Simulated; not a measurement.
# twin(10-11) boundary in hcp Co with Ta (substitutional): structure and resistance

Aim: the relaxed structure and the specific resistance of the twin(10-11) boundary in hcp Co with Ta (substitutional).

Main program and level: unnamed code; plane-wave DFT, PBE, PAW files, collinear spin; relaxation of a bicrystal slab with its lowest layers held; PAW set soft_1, in the first sound run; inputs show where later runs differ.

### Step 1. The structure

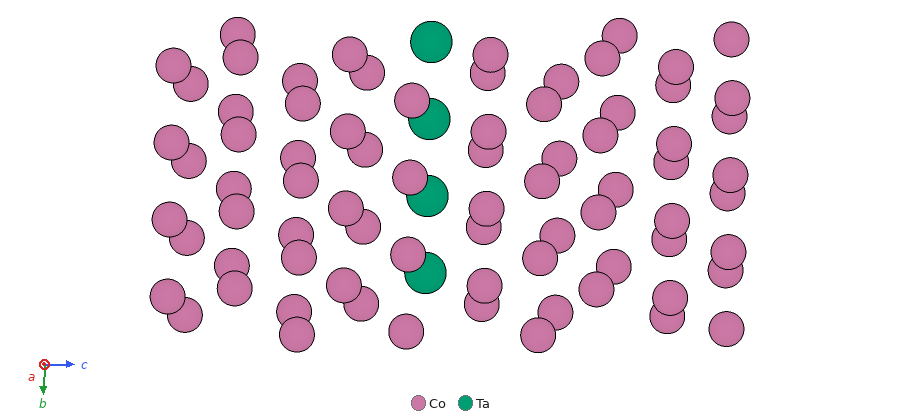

The starting structure, seen from the side, with the c axis across the page (cobalt pink, tantalum teal). 1×4×1 cells are drawn.

The cell holds 20 atoms: 19 Co and 1 Ta. Its edges and angles: a = 4.796 Å, b = 2.505 Å, c = 28.889 Å, α = 90.0°, β = 90.0°, γ = 74.9°. It derives from Co. built on the (1 0 1) plane; 2 overlapping atoms removed and the grains opened by 0 Å. Vacuum lies along c.

### Step 2. Relaxing the bicrystal

The boundary is built by mirroring the lower grain in the boundary plane and removing any atoms that overlap; then the Ta is put in at the boundary. A thin bicrystal slab is relaxed first, with the lowest layers held and the upper grain free to shift and open.

input.yaml

```yaml
crystal:
  lattice:
    - [4.7957693491, 0.0, 0.0]
    - [0.6544340129, 2.4184179297, 0.0]
    - [0.0, 0.0, 28.8887866852]
  atoms:
    - { symbol: Co, position: [0.6287194994, 0.477306917, 0.1730775354], spin: 2.0 }
    - { symbol: Co, position: [0.0921061869, 0.7456135732, 0.1841352036], spin: 2.0 }
    - { symbol: Co, position: [0.4090396245, 0.0871468544, 0.2394235449], spin: 2.0 }
    - { symbol: Co, position: [0.8724263121, 0.3554535106, 0.2504812132], spin: 2.0 }
    - { symbol: Co, position: [0.1893597497, 0.6969867919, 0.3057695544], spin: 2.0 }
    - { symbol: Co, position: [0.6527464372, 0.965293448, 0.3168272227], spin: 2.0 }
    - { symbol: Co, position: [0.9696798748, 0.3068267293, 0.3721155639], spin: 2.0 }
    - { symbol: Co, position: [0.4330665624, 0.5751333854, 0.3831732322], spin: 2.0 }
    - { symbol: Co, position: [0.75, 0.9166666667, 0.4384615735], spin: 2.0 }
    - { symbol: Ta, position: [0.2133866875, 0.1849733228, 0.4495192417] }
    - { symbol: Co, position: [0.4330665624, 0.5751333854, 0.5158652512], spin: 2.0 }
    - { symbol: Co, position: [0.9696798748, 0.3068267293, 0.5269229195], spin: 2.0 }
    - { symbol: Co, position: [0.6527464372, 0.965293448, 0.5822112607], spin: 2.0 }
    - { symbol: Co, position: [0.1893597497, 0.6969867919, 0.593268929], spin: 2.0 }
    - { symbol: Co, position: [0.8724263121, 0.3554535106, 0.6485572702], spin: 2.0 }
    - { symbol: Co, position: [0.4090396245, 0.0871468544, 0.6596149385], spin: 2.0 }
    - { symbol: Co, position: [0.0921061869, 0.7456135732, 0.7149032798], spin: 2.0 }
    - { symbol: Co, position: [0.6287194994, 0.477306917, 0.725960948], spin: 2.0 }
    - { symbol: Co, position: [0.3117860617, 0.1357736357, 0.7812492893], spin: 2.0 }
    - { symbol: Co, position: [0.8483993742, 0.8674669796, 0.7923069575], spin: 2.0 }
magnetization:
  spin_polarized: true
kpoints:
  mp_grid: { grid: [10, 10, 1] }
hamiltonian:
  xc: pbe
  pseudopotentials: { kind: paw, paw: { folder: soft_1 } }
scf:
  occupations: { method: fermi_dirac, width: 0.1 }
relax:
  f_tol: 0.03
  max_steps: 80
  constraints: [{ sites: [0, 1, 2, 3] }]
```

Started as:

```bash
> dft run input.yaml --threads 4 --pin off --max-ram 15360MiB --backend cpu --events-out ev --progress --plain --runs-dir out
```

Numbers of over 12 decimals in the logs are rounded to 6 here.

The log of the run:

```text
Engine: dft, aarch64-unknown-linux-gnu
Pseudopotentials: kind: paw
Pseudopotential: Co, paw, valence charge 17, recommended cutoff 420 eV (normal), soft_1/Co.paw
Pseudopotential: Ta, paw, valence charge 13, recommended cutoff 420 eV (normal), soft_1/Ta.paw
Functional definition: PBE
  parameter kappa = 0.804
  parameter beta = 0.066725
  exchange = pbe_x(kappa = kappa, mu = beta*pi^2/3)
  correlation = pbe_c(beta = beta)
Crystal: 20 atoms, lattice volume = 335.057 Å³
Basis set: ecut = 420 eV, 6471 PW (Γ), exchange–correlation on 72×36×400 points (8 copies of the dense FFT grid, shifted against one another)
Bands: 225, of which v1, the nominal top of the filled ones, is band 168 counted from 1 (167 counted from 0)
Symmetry: 2 space group operations
Space group: Cm (ITA 8), of the structure as read, at distance tolerance 6.9e-5 Å
Magnetic group: BNS 8.32 (UNI 39), of the structure as read, at distance tolerance 6.9e-5 Å
k-points: 31 of 100 (time reversal used)
Non-local potential: Co, projectors of the file, l = 0: 3, l = 1: 2, l = 2: 3, l = 3: 1
Non-local potential: Ta, projectors of the file, l = 0: 3, l = 1: 2, l = 2: 2, l = 3: 1
PAW form: soft (Blöchl's): semilocal exchange-correlation on the pseudo side does not see the compensation charge
PAW one-centre angular grid: Co, 590 points (default); XC on 64 Gauss nodes
PAW one-centre angular grid: Ta, 590 points (default); XC on 64 Gauss nodes
Initial density: superposition of atomic densities (neutral atoms: chi_scale 0, normalization atom)
Starting moments: Σ|m| = 38 μB on 19 of 20 sites
Initial wavefunctions: pseudopotential atomic-orbital guess
Functional: x = pbe(κ = 0.804, μ = 0.219515), c = pbe(β = 0.066725)
SCF iter   1: F=—  HF=-107319.250658 eV  |F-HF|=—  |Δ(HF+E_count)|=         —  Δρ=5.27e-2 (↑2.87e-2 ↓5.27e-2)  dr2=7.74e1  dr2_m=1.49e0  M=34.566 μB ∫|m|=36.249 μB  β_m=0.30  ethr=3.10e-3  ⟨swp⟩=6.6  Hψ=54549  notcnv=0  defer=1096
Mixer restart at iter 1: flushing history
preconditioner: auto → LDOS  [metal: Δε(μ)=0.001 eV  Ē_g=7.721 eV  σ=0.100 eV  W_gap=0.00  n_scr=100 (ndim 8)  ℏωp=26.9 eV  f_vac=0.290  D(μ)=21.38/eV (n_scr^D=246)]
spin=Collinear: LDOS preconditioning applied to the charge; magnetization (m = ρ↑ − ρ↓) channel mixes plain (no charge-response kernel on spin).
SCF iter   2: F=—  HF=-107313.468186 eV  |F-HF|=—  |Δ(HF+E_count)|=    5.78e0  Δρ=2.55e-2 (↑2.55e-2 ↓1.90e-2)  dr2=2.10e1  dr2_m=8.69e-1  M=33.815 μB ∫|m|=36.056 μB  β_m=0.32  ethr=3.10e-3  ⟨swp⟩=2.5  Hψ=23162  notcnv=0  defer=1556
SCF iter   3: F=—  HF=-107319.098648 eV  |F-HF|=—  |Δ(HF+E_count)|=    5.63e0  Δρ=1.40e-2 (↑1.20e-2 ↓1.40e-2)  dr2=5.15e0  dr2_m=3.19e-1  M=32.820 μB ∫|m|=35.432 μB  β_m=0.40  ethr=3.10e-3  ⟨swp⟩=2.2  Hψ=16862  notcnv=0  defer=1553
SCF iter   4: F=—  HF=-107324.148271 eV  |F-HF|=—  |Δ(HF+E_count)|=    5.05e0  Δρ=1.05e-2 (↑6.97e-3 ↓1.05e-2)  dr2=1.77e-1  dr2_m=2.05e-1  M=31.425 μB ∫|m|=34.752 μB  β_m=0.70  ethr=1.53e-3  ⟨swp⟩=2.5  Hψ=20062  notcnv=0  defer=1553
SCF iter   5: F=—  HF=-107325.734730 eV  |F-HF|=—  |Δ(HF+E_count)|=         —  Δρ=2.17e-2 (↑6.73e-3 ↓2.17e-2)  dr2=8.42e-1  dr2_m=5.59e-1  M=29.546 μB ∫|m|=33.085 μB  β_m=0.70  ethr=5.26e-5  ⟨swp⟩=2.5  Hψ=28920  notcnv=0  defer=1593
SCF iter   6: F=—  HF=-107325.346274 eV  |F-HF|=—  |Δ(HF+E_count)|=   3.88e-1  Δρ=5.46e-3 (↑5.46e-3 ↓5.10e-3)  dr2=3.98e-1  dr2_m=3.13e-2  M=28.817 μB ∫|m|=32.637 μB  β_m=0.66  ethr=5.26e-5  ⟨swp⟩=2.4  Hψ=25378  notcnv=0  defer=1605
SCF iter   7: F=—  HF=-107325.540447 eV  |F-HF|=—  |Δ(HF+E_count)|=   1.94e-1  Δρ=5.83e-3 (↑5.83e-3 ↓4.31e-3)  dr2=2.25e-1  dr2_m=8.17e-3  M=29.034 μB ∫|m|=32.643 μB  β_m=0.69  ethr=5.26e-5  ⟨swp⟩=2.1  Hψ=27528  notcnv=0  defer=1668
SCF iter   8: F=—  HF=-107325.660829 eV  |F-HF|=—  |Δ(HF+E_count)|=   1.20e-1  Δρ=3.96e-3 (↑3.96e-3 ↓2.86e-3)  dr2=8.32e-2  dr2_m=6.72e-3  M=29.202 μB ∫|m|=32.656 μB  β_m=0.71  ethr=5.26e-5  ⟨swp⟩=2.1  Hψ=23532  notcnv=0  defer=1672
SCF iter   9: F=—  HF=-107325.650836 eV  |F-HF|=—  |Δ(HF+E_count)|=   9.99e-3  Δρ=1.71e-3 (↑1.71e-3 ↓1.07e-3)  dr2=2.66e-2  dr2_m=1.05e-3  M=29.207 μB ∫|m|=32.632 μB  β_m=0.57  ethr=2.48e-5  ⟨swp⟩=2.0  Hψ=24235  notcnv=0  defer=1672
SCF iter  10: F=—  HF=-107325.647489 eV  |F-HF|=—  |Δ(HF+E_count)|=   3.35e-3  Δρ=5.82e-4 (↑5.82e-4 ↓4.40e-4)  dr2=3.82e-3  dr2_m=1.44e-4  M=29.210 μB ∫|m|=32.618 μB  β_m=0.48  ethr=7.92e-6  ⟨swp⟩=3.2  Hψ=28226  notcnv=0  defer=1672
SCF iter  11: F=—  HF=-107325.647208 eV  |F-HF|=—  |Δ(HF+E_count)|=   2.81e-4  Δρ=1.61e-4 (↑1.61e-4 ↓1.24e-4)  dr2=2.30e-4  dr2_m=4.45e-5  M=29.220 μB ∫|m|=32.612 μB  β_m=0.61  ethr=1.14e-6  ⟨swp⟩=2.1  Hψ=18552  notcnv=0  defer=1672
SCF iter  12: F=—  HF=-107325.647236 eV  |F-HF|=—  |Δ(HF+E_count)|=   2.81e-5  Δρ=9.64e-5 (↑9.41e-5 ↓9.64e-5)  dr2=7.80e-5  dr2_m=1.90e-5  M=29.221 μB ∫|m|=32.607 μB  β_m=0.61  ethr=6.85e-8  ⟨swp⟩=2.0  Hψ=21172  notcnv=0  defer=1672
SCF iter  13: F=—  HF=-107325.647233 eV  |F-HF|=—  |Δ(HF+E_count)|=   3.29e-6  Δρ=4.40e-5 (↑2.57e-5 ↓4.40e-5)  dr2=1.21e-5  dr2_m=1.76e-6  M=29.219 μB ∫|m|=32.603 μB  β_m=0.65  ethr=2.32e-8  ⟨swp⟩=2.0  Hψ=19255  notcnv=0  defer=1671
SCF iter  14: F=—  HF=-107325.647235 eV  |F-HF|=—  |Δ(HF+E_count)|=   2.42e-6  Δρ=6.04e-5 (↑3.91e-5 ↓6.04e-5)  dr2=3.98e-5  dr2_m=9.51e-7  M=29.219 μB ∫|m|=32.602 μB  β_m=0.52  ethr=3.60e-9  ⟨swp⟩=2.8  Hψ=25706  notcnv=0  defer=1672
SCF iter  15: F=-107325.647224 eV  HF=-107325.647233 eV  |F-HF|=8.68e-6  |Δ(HF+E_count)|=   2.42e-6  Δρ=2.22e-5 (↑8.75e-6 ↓2.22e-5)  dr2=9.13e-6  dr2_m=2.46e-7  M=29.219 μB ∫|m|=32.602 μB  ethr=3.60e-9  ⟨swp⟩=2.9  Hψ=46473  notcnv=0
SCF 1 converged in 15 iterations: F = -107325.647224 eV  dr2 = 9.13e-6
  greatest PAW one-centre occupation: 1.001 electrons in one spin orbital (limit 2), on the Co atom at site 0 (counted from 0), in its partial waves of l = 1
relax step   1: F+E_penalty+E_count = -107325.64722385 eV  Δ(F+E_penalty+E_count) = +0.000e0 eV  max|allowed force component| = 1.209e0 eV/Å  Δτ_max = 0.0000 Å  (15 SCF iters, dr2 threshold 2.25e-5 eV, accepted)
Initial density: handed on by an earlier stage of this run
Starting moments: Σ|m| = 38 μB on 19 of 20 sites; this step starts from the density that it was given
Initial wavefunctions: those handed on with the density
iter 1 solved again at ethr=1.73e-4 eV; its pass at ethr=3.10e-3 eV (dr2=5.80e-1 eV) is discarded
SCF iter   1: F=—  HF=-107325.831014 eV  |F-HF|=—  |Δ(HF+E_count)|=         —  Δρ=8.04e-3 (↑7.16e-3 ↓8.04e-3)  dr2=5.70e-1  dr2_m=1.49e-1  M=29.294 μB ∫|m|=32.672 μB  β_m=0.30  ethr=1.73e-4  ⟨swp⟩=1.1  Hψ=49638  notcnv=0  defer=1639
[...]
relax step   4: F+E_penalty+E_count = -107326.01534881 eV  Δ(F+E_penalty+E_count) = -2.324e-2 eV  max|allowed force component| = 4.487e-2 eV/Å  Δτ_max = 0.1281 Å  (10 SCF iters, dr2 threshold 5.22e-6 eV, accepted)
[...]
relax step   5: F+E_penalty+E_count = -107326.01685709 eV  Δ(F+E_penalty+E_count) = -1.508e-3 eV  max|allowed force component| = 7.980e-3 eV/Å  Δτ_max = 0.0318 Å  (12 SCF iters, accepted)
SCF iter   1: F=—  HF=-107326.010506 eV  |F-HF|=—  |Δ(HF+E_count)|=         —  Δρ=2.20e-3 (↑2.20e-3 ↓2.11e-3)  dr2=1.31e-2  dr2_m=1.01e-2  M=29.552 μB ∫|m|=32.899 μB  β_m=0.65  ethr=8.13e-5  ⟨swp⟩=4.5  Hψ=33920  notcnv=0  defer=1643
preconditioner: auto → LDOS  [metal: Δε(μ)=0.005 eV  Ē_g=7.649 eV  σ=0.100 eV  W_gap=0.01  n_scr=38 (ndim 8)  ℏωp=26.9 eV  f_vac=0.302  D(μ)=21.32/eV (n_scr^D=246)]
spin=Collinear: LDOS preconditioning applied to the charge; magnetization (m = ρ↑ − ρ↓) channel mixes plain (no charge-response kernel on spin).
SCF iter   2: F=—  HF=-107326.016507 eV  |F-HF|=—  |Δ(HF+E_count)|=   6.00e-3  Δρ=8.38e-4 (↑8.38e-4 ↓7.55e-4)  dr2=1.34e-2  dr2_m=1.43e-3  M=29.535 μB ∫|m|=32.890 μB  β_m=0.56  ethr=3.90e-6  ⟨swp⟩=2.1  Hψ=22116  notcnv=0  defer=1644
SCF iter   3: F=—  HF=-107326.017432 eV  |F-HF|=—  |Δ(HF+E_count)|=   9.24e-4  Δρ=5.56e-4 (↑5.56e-4 ↓4.50e-4)  dr2=2.92e-3  dr2_m=4.02e-4  M=29.539 μB ∫|m|=32.891 μB  β_m=0.53  ethr=3.90e-6  ⟨swp⟩=2.0  Hψ=18196  notcnv=0  defer=1643
SCF iter   4: F=—  HF=-107326.017417 eV  |F-HF|=—  |Δ(HF+E_count)|=   1.42e-5  Δρ=1.69e-4 (↑1.69e-4 ↓1.34e-4)  dr2=8.52e-4  dr2_m=2.47e-5  M=29.536 μB ∫|m|=32.889 μB  β_m=0.46  ethr=8.70e-7  ⟨swp⟩=2.4  Hψ=20701  notcnv=0  defer=1644
SCF iter   5: F=—  HF=-107326.017377 eV  |F-HF|=—  |Δ(HF+E_count)|=   4.06e-5  Δρ=5.40e-5 (↑5.03e-5 ↓5.40e-5)  dr2=2.53e-5  dr2_m=4.96e-6  M=29.536 μB ∫|m|=32.889 μB  β_m=0.48  ethr=2.54e-7  ⟨swp⟩=1.7  Hψ=16534  notcnv=0  defer=1644
SCF iter   6: F=—  HF=-107326.017381 eV  |F-HF|=—  |Δ(HF+E_count)|=   4.16e-6  Δρ=3.45e-5 (↑3.45e-5 ↓2.13e-5)  dr2=2.14e-6  dr2_m=1.94e-6  M=29.536 μB ∫|m|=32.890 μB  β_m=0.52  ethr=7.54e-9  ⟨swp⟩=2.8  Hψ=25872  notcnv=0  defer=1644
SCF iter   7: F=—  HF=-107326.017382 eV  |F-HF|=—  |Δ(HF+E_count)|=   1.35e-6  Δρ=1.30e-5 (↑1.25e-5 ↓1.30e-5)  dr2=1.82e-6  dr2_m=3.04e-7  M=29.536 μB ∫|m|=32.890 μB  β_m=0.51  ethr=6.36e-10  ⟨swp⟩=2.7  Hψ=26907  notcnv=0  defer=1644
SCF iter   8: F=—  HF=-107326.017382 eV  |F-HF|=—  |Δ(HF+E_count)|=   1.67e-7  Δρ=6.78e-6 (↑6.08e-6 ↓6.78e-6)  dr2=1.18e-6  dr2_m=5.48e-8  M=29.537 μB ∫|m|=32.890 μB  β_m=0.49  ethr=5.42e-10  ⟨swp⟩=2.2  Hψ=20839  notcnv=0  defer=1644
SCF iter   9: F=—  HF=-107326.017382 eV  |F-HF|=—  |Δ(HF+E_count)|=   2.64e-8  Δρ=2.95e-6 (↑2.95e-6 ↓2.21e-6)  dr2=5.25e-8  dr2_m=1.60e-8  M=29.537 μB ∫|m|=32.890 μB  β_m=0.51  ethr=3.51e-10  ⟨swp⟩=2.2  Hψ=19668  notcnv=0  defer=1644
SCF iter  10: F=—  HF=-107326.017382 eV  |F-HF|=—  |Δ(HF+E_count)|=   2.18e-8  Δρ=3.68e-6 (↑1.69e-6 ↓3.68e-6)  dr2=1.51e-7  dr2_m=6.85e-9  M=29.537 μB ∫|m|=32.890 μB  β_m=0.62  ethr=1.56e-11  ⟨swp⟩=3.1  Hψ=25754  notcnv=0  defer=1644
SCF iter  11: F=-107326.017382 eV  HF=-107326.017382 eV  |F-HF|=1.60e-8  |Δ(HF+E_count)|=  4.95e-10  Δρ=1.46e-6 (↑9.92e-7 ↓1.46e-6)  dr2=1.58e-8  dr2_m=1.63e-9  M=29.537 μB ∫|m|=32.890 μB  ethr=1.56e-11  ⟨swp⟩=2.3  Hψ=42704  notcnv=0
SCF 6 converged in 11 iterations: F = -107326.017382 eV  dr2 = 1.58e-8
relax step   6: F+E_penalty+E_count = -107326.01738243 eV  Δ(F+E_penalty+E_count) = -5.253e-4 eV  max|allowed force component| = 7.105e-3 eV/Å  Δτ_max = 0.0357 Å  (11 SCF iters, accepted)
SCF converged after 11 iterations
Magnetization: 29.5369 μB (182.7684 up, 153.2316 down)
Absolute magnetization: 32.9202 μB (∫|ρ↑−ρ↓|, with the PAW one-centre terms)
Spin contamination: 0.6527 ħ² per cell (⟨S²⟩ above its minimum at these occupations)
Per-site moments (μB) at R_I (Å): [(1.888574, 1.033141), (1.823329, 1.033141), (1.731754, 1.010223), (1.749042, 1.022501), (1.701388, 1.016095), (1.683123, 1.010223), (1.426231, 0.987681), (1.348969, 0.987681), (0.968354, 0.999784), (-0.150241, 0.999784), (1.346340, 0.987015), (1.427374, 0.987015), (1.694190, 1.007505), (1.697531, 1.017122), (1.706659, 1.020732), (1.715531, 1.007505), (1.733283, 0.989966), (1.712163, 1.011997), (1.807292, 1.011997), (1.860360, 0.989966)]
Free energy (F): -107326.017382 eV
Harris-Foulkes:  -107326.017382 eV  (|F-HF|=1.60e-8)
Internal energy: -107325.304792 eV  (E = F + TS)
E sigma→0 (E₀):  -107325.661087 eV
Entropy (-TS):   -0.712590 eV (-35.630 meV/atom)
Fermi energy:    11.023241 eV
--- Per-component energies (eV) ---
  E_band       = -7309.356669
  E_kinetic    = 5935.758552
  E_local      = -493204.167043  (includes V_loc(G=0)·N_el)
  E_nonlocal   = 8253.327151
  E_hartree    = 242417.325351
  E_xc         = -2067.490855
  E_vxc        = -2480.529696  (∫ρ·V_xc dr)
  E_paw        = -38172.514589  (= ΣΔE_a)
  E_vpaw       = -10648.391477  (= ΣTr[D̂ρ^β])
  E_aug_tail   = -0.000071  (compensation charges beyond the density's cutoff)
  E_ewald      = 169512.456711
  E_smearing   = -0.712590  (= −TS)
  E_closure    = -0.000000  (closes the sum)
  Σ components = -107326.017382   (vs F -107326.017382, Δ=0.00e0)
--- Forces (eV/Å), atoms counted from 1 ---
  atom   1  Co    -0.03936491     0.01065231     0.46197534
  atom   2  Co     0.11361748    -0.03074536     0.24902294
  atom   3  Co    -0.05266710     0.01425194    -0.30809747
  atom   4  Co    -0.01499866     0.00405870    -0.40602157
  atom   5  Co     0.00165684    -0.00044835    -0.00019728
  atom   6  Co     0.00032684    -0.00008844    -0.00311426
  atom   7  Co    -0.00389733     0.00105463     0.00710502
  atom   8  Co     0.00407933    -0.00110388    -0.00535065
  atom   9  Co    -0.00547519     0.00148161    -0.00193348
  atom  10  Ta     0.00157974    -0.00042748    -0.00278844
  atom  11  Co     0.00427663    -0.00115728     0.00708515
  atom  12  Co    -0.00004204     0.00001138    -0.00236531
  atom  13  Co    -0.00461120     0.00124781     0.00411958
  atom  14  Co    -0.00296072     0.00080118    -0.00038302
  atom  15  Co    -0.00022761     0.00006159     0.00458465
  atom  16  Co     0.00230873    -0.00062475     0.00168327
  atom  17  Co    -0.00020832     0.00005637    -0.00453135
  atom  18  Co    -0.00173864     0.00047048    -0.00188125
  atom  19  Co    -0.00123625     0.00033454     0.00000844
  atom  20  Co    -0.00042572     0.00011520     0.00107016
  max |Σ_I F_I| component: 9.52e-6 eV/Å
--- Relaxed structure (6 steps of the walk, 6 accepted, 0 SCFs on fresh bases) ---
  F+E_penalty+E_count = -107326.01738243 eV   max|allowed force component| = 7.105e-3 eV/Å
  atoms:
    - { symbol: Co, position: [0.628719, 0.477307, 0.173078] }
    - { symbol: Co, position: [0.092106, 0.745614, 0.184135] }
    - { symbol: Co, position: [0.409040, 0.087147, 0.239424] }
    - { symbol: Co, position: [0.8724263121, 0.355454, 0.2504812132] }
    - { symbol: Co, position: [0.186111, 0.698611, 0.306061] }
    - { symbol: Co, position: [0.647148, 0.968093, 0.315126] }
    - { symbol: Co, position: [0.954499, 0.314417, 0.370660] }
    - { symbol: Co, position: [0.441227, 0.571053, 0.380889] }
    - { symbol: Co, position: [0.708852, 0.937241, 0.448556] }
    - { symbol: Ta, position: [0.185289, 0.199022, 0.448760] }
    - { symbol: Co, position: [0.443047, 0.570143, 0.516453] }
    - { symbol: Co, position: [0.955863, 0.313735, 0.526816] }
    - { symbol: Co, position: [0.649653, 0.966840, 0.582310] }
    - { symbol: Co, position: [0.188055, 0.697639, 0.591390] }
    - { symbol: Co, position: [0.875449, 0.353942, 0.647109] }
    - { symbol: Co, position: [0.411198, 0.086068, 0.657729] }
    - { symbol: Co, position: [0.096814, 0.743260, 0.713175] }
    - { symbol: Co, position: [0.633622, 0.474856, 0.723498] }
    - { symbol: Co, position: [0.325920, 0.128706, 0.777353] }
    - { symbol: Co, position: [0.859048, 0.862143, 0.786997] }
```

The job ended after 30 min (4 threads of Arm Neoverse V1, shared host; peak memory 4 GiB).

(Part 1 of 2 ends here.)

[Logs are printed without paths, hosts, clocks, repeated set-up lines and the standing remarks that a program may print on its own settings, such as how far it seeks lower states.]

[Hosts, paths, dates, database ids (printed as entryN), source tags and the programs' standing remarks are cut or masked in the printed files.]
